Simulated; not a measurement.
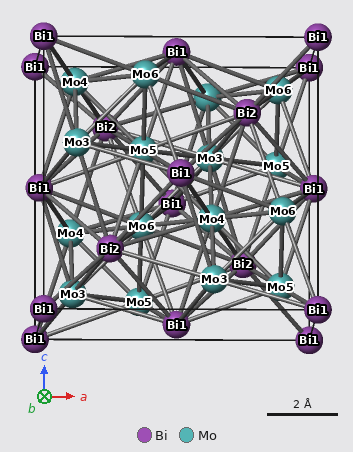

Crystalline BiMo$_{2}$ (built on the cubic Laves (C15)_227 type) (coarse preliminary run), before the relaxation. Style: ball-and-stick. Shown: the conventional cell (4 times the calculation's cell), from a free direction. Lengths and directions refer to the drawn axes.

Case: cubic Laves (C15) type (Fd-3m, No. 227).

The calculation used DFT PBE, scalar-relativistic, plane waves, PAW.

Input file:
```yaml
crystal:
  lattice:
    - [0.0, 3.930916652, 3.930916652]
    - [3.930916652, 0.0, 3.930916652]
    - [3.930916652, 3.930916652, 0.0]
  atoms:
    - { symbol: Bi, position: [0.0, 0.0, 0.0] }
    - { symbol: Bi, position: [0.25, 0.25, 0.25] }
    - { symbol: Mo, position: [0.625, 0.625, 0.625] }
    - { symbol: Mo, position: [0.125, 0.625, 0.625] }
    - { symbol: Mo, position: [0.625, 0.625, 0.125] }
    - { symbol: Mo, position: [0.625, 0.125, 0.625] }
basis:
  ecutwfc: 420
kpoints:
  mp_grid: { grid: [4, 4, 4] }
hamiltonian:
  xc: pbe
scf:
  occupations: { method: gaussian, width: 0.1 }
  lower_state_search: "off"
output:
  forces: true
  stress: true
  eigenvalues: true
relax:
  adjacent_minimum: "off"
  f_tol: 0.04
  max_steps: 70
  cell: { stress_tol: 0.4 }
```

Launched with:
```bash
dft run input.yaml --threads 1 --pin off --max-ram 2560MiB --backend cpu --events-out ev --progress --plain --runs-dir out
```

### Where does the relaxation end?

After 2 accepted moves (4 points after the start) the energy has fallen by 16.8 meV per atom. All forces vanish by symmetry, so only the cell relaxes. Pressure: −5.98 GPa at the start and 0.10 GPa at the end. The line search rejected the trial step at point 1 of the run. At 1 point the geometry stayed and the basis and grid were re-selected for the new cell (energy shift of 0.2 meV per atom at most each time). No atom moves by more than 0.005 Å relative to the cell. Cell: a = b = c 7.862 → 7.748 Å (−1.5 %). Volume −4.3 %. Near-neighbour distances that change, for instance: Bi1–Bi2 3.404 → 3.355 Å, Bi1–Mo3 3.259 → 3.212 Å, Mo3–Mo4 2.780 → 2.739 Å. The space group stays Fd-3m (No. 227). Cost: 17 s on 1 thread of Arm Neoverse V1, with other jobs on the host, peak memory 0.4 GiB.

Final geometry:

```
Bi Mo
1.0
     0.00000    3.87384    3.87384
     3.87384    0.00000    3.87384
     3.87384    3.87384    0.00000
Bi Mo
2 4
Cartesian
  7.7477 7.7477 7.7477
  1.9369 1.9369 1.9369
  4.8423 4.8423 4.8423
  4.8423 2.9054 2.9054
  2.9054 2.9054 4.8423
  2.9054 4.8423 2.9054
```

The end point in the same view:

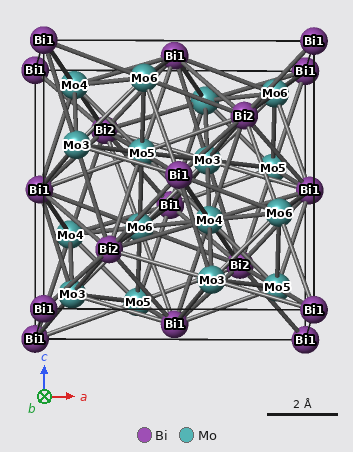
